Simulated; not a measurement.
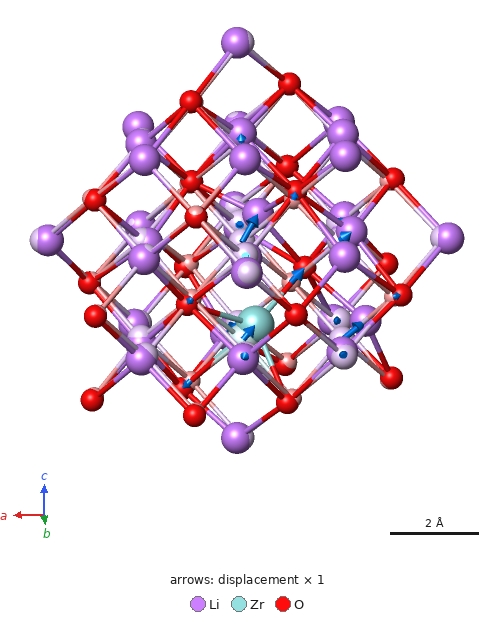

This is a relaxation of a defect cell of composition Li63ZrO32. The starting structure is drawn faded, the final one solid; blue arrows show the displacements, at their true length.

A ball-and-stick model of the atoms within 5.0 Å of the atom that moves most (axes of the cell of the calculation (origin shifted)), seen from a free direction.

The atoms of the start lie slightly off their symmetric places, so part of the fall in energy undoes that.

Theory: DFT, PBEsol, PAW, plane waves. Settings: plane-wave cutoff 420 eV; k-point mesh 1 × 1 × 1; mesh shifted by (0.25, 0.25, 0.25); collinear spin; atoms relaxed in a fixed cell; force threshold 0.03 eV/Å; at most 80 steps.

Question: Which element moves most?

Answer: Lithium: up to 0.77 Å, against 0.47 Å for oxygen.

Question: Describe the change and its energy.

Answer: The atom that moves furthest is a Li atom (0.77 Å along [−1 −1 2]). By element the largest moves are Li 0.77 Å, O 0.47 Å, Zr 0.44 Å. The cell doesn't change. Among the contacts that change: Li–O 1.979 → 2.892 Å, Li–O 1.983 → 2.847 Å, Li–O 2.018 → 2.860 Å, O–Zr 2.003 → 2.566 Å. Bonds break, among them: Li–O (1.98 → 2.85 Å), Li–O (1.98 → 2.89 Å), Li–O (2.02 → 2.86 Å). Among the angles between lasting bonds that change: O–Zr–O 108.5° → 88.3°, O–Zr–O 107.7° → 88.6°, O–Li–O 108.9° → 127.0°. The energy falls by 3.312 eV per cell of the calculation in 16 geometry steps. Largest force component: 2.2 eV/Å at the start, 0.02 eV/Å at the end.

Time and hardware: the PBEsol relaxation behind this (96 atoms in its input) took 19 s of wall time on one NVIDIA GB200 GPU, with 8 threads of Arm Neoverse V2. The command was `dft run in.yaml --threads 8 --pin off --max-ram 118750MiB --runs-dir r --events-out ev --progress --plain --backend cuda --devices 0, --max-vram 170GiB`. The host was shared, so the time is rough. The program was a development build.
